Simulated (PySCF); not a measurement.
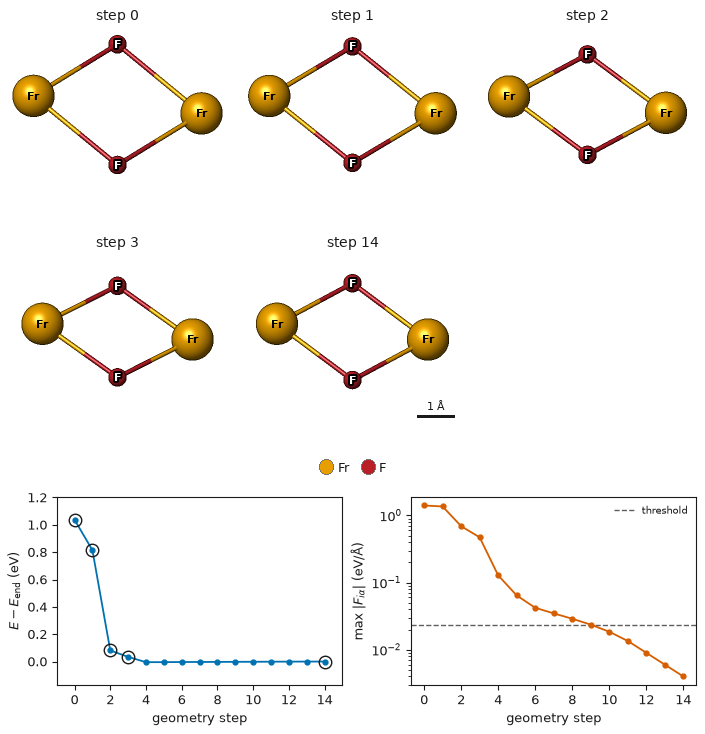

Frames of a relaxation of Fr2F2, marked on the history of the run. The picture is a ball-and-stick view, seen from a free direction.

Level of theory: RKS r2SCAN, Fr CRENBL with ECP78, F def2-SVP; non-relativistic Hamiltonian with scalar-relativistic core potentials; density fitting in PySCF 2.14.0. Set-up: symmetry kept (D2h).

### What happens along the run?

The largest moves after the best rigid fit, 0.39 Å, are those of F atoms. By element the largest moves are F 0.39 Å, Fr 0.23 Å. Some distances before and after: F–Fr 3.060 → 2.630 Å. Among the angles between lasting bonds that change: F–Fr–F 81.1° → 74.7°, Fr–F–Fr 98.9° → 105.3°. After 14 geometry steps the energy has fallen by 1.037 eV. The largest force component goes from 1.4 to 0.004 eV/Å. From step 0 to 1: F atoms move most (0.07 Å), energy −0.222 eV. From step 1 to 2: F atoms move most (0.26 Å), energy −0.734 eV. From step 2 to 3: F atoms move most (0.15 Å), energy −0.047 eV. From step 3 to 14: F atoms move most (0.09 Å), energy −0.034 eV.

```
step  E − E(0), eV  largest force component, eV/Å
   0        0.0000                         1.4078
   1       -0.2224                         1.3611
   2       -0.9560                         0.6926
   3       -1.0032                         0.4722
   4       -1.0419                         0.1282
   5       -1.0417                         0.0644
   6       -1.0408                         0.0422
   7       -1.0404                         0.0348
   8       -1.0399                         0.0289
   9       -1.0394                         0.0236
  10       -1.0389                         0.0185
  11       -1.0384                         0.0135
  12       -1.0379                         0.0090
  13       -1.0376                         0.0060
  14       -1.0373                         0.0040
```

The PySCF run behind this (4 atoms in its input) took 1.7 min on 2 threads of Arm Neoverse V1. The host was shared, so the time is rough.
